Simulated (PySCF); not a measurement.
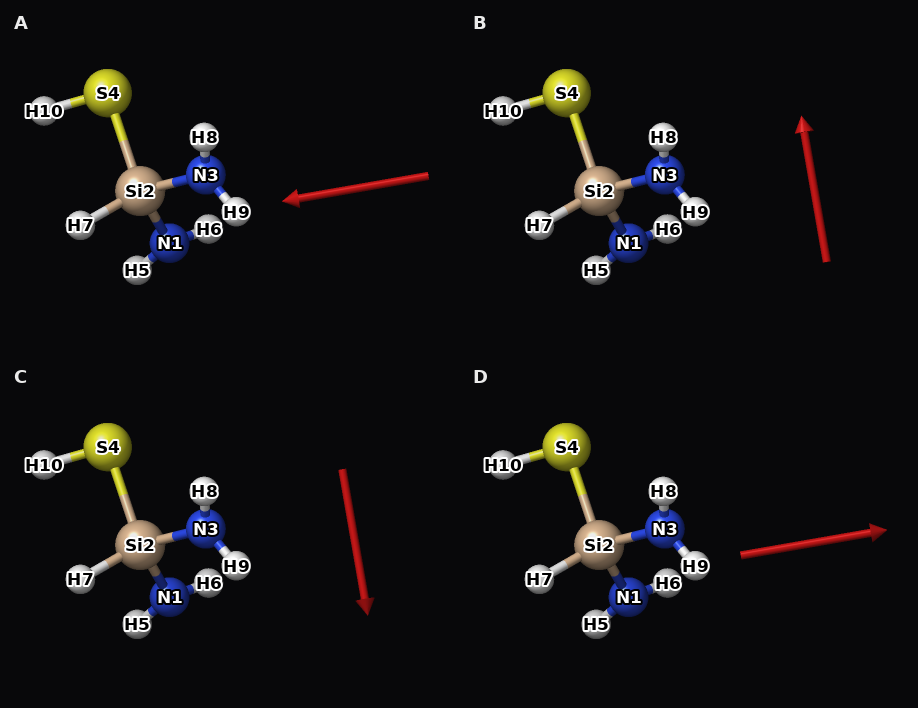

The same molecule four times, each with an arrow. The computed structure is the end point of a PBE0-D3(BJ)/def2-SVP optimisation. No frequency run is at hand to confirm it as a minimum. Method: BHandHLYP/aug-pcX-1 (pcseg-1 on H) (def2-SVPD on Si) (def2-SVPD on S), gas phase (PySCF 2.14.0).

Which arrow points along the dipole moment, from the negative to the positive end?

Answer. C. The dipole moment is 1.51 D; it points from the side of S4, H10 to the side of H5 (the outermost atoms at the two ends).

The PySCF run behind this (10 atoms in its input) took 9.1 s on one thread of Arm Neoverse N1, with a peak memory of 0.65 GiB. The host was shared with other jobs, which can slow a run.
